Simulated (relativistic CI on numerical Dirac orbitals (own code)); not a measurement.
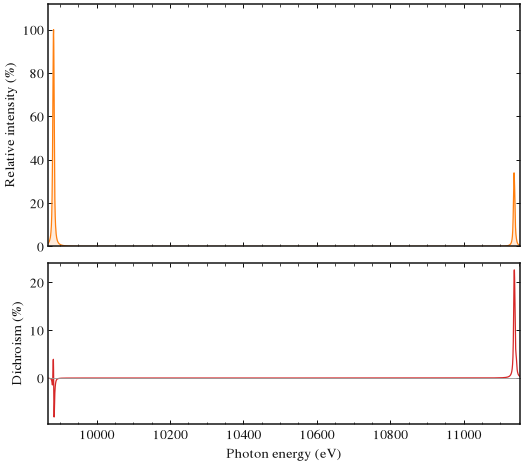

L₂,₃ X-ray absorption of Ta⁴⁺ (tantalum, Z = 73), [Xe] 4f¹⁴ 5d, in a field of Td symmetry with 10Dq = −8,550 cm⁻¹. Multiplet model: relativistic Dirac–Coulomb–Breit theory, one configuration a step, Slater integrals scaled by 1, 300 K, Voigt broadening (Lorentzian 3 eV, Gaussian 1 eV full widths), computed with a radial Dirac CI code. Dichroism is for the ground state at zero temperature, magnetised by an exchange field of 10 meV on Sz.

**Describe the spectrum.**

The main maxima lie at 9882.4 eV (100) and 11137.6 eV (34), heights in % of the largest; the centroid is at 10215.7 eV. The lower edge holds 0.73 of the intensity (branching ratio, edges parted at 10512 eV), and the core spin-orbit splitting of the orbitals is 1280 eV. The ground state has S = 0.50. The circular dichroism (Δm = −1 less Δm = +1) is largest at 11138.0 eV, 23 % of the isotropic maximum; its integrals over the lower and upper edge are −0.010 and 0.059 of the sum over the three polarisations. The magnetised ground state has ⟨Lz⟩ = 1.04 and ⟨Sz⟩ = −0.46.

Limits of the model: free-ion energies, so absolute edge positions are off by a few eV from solids.
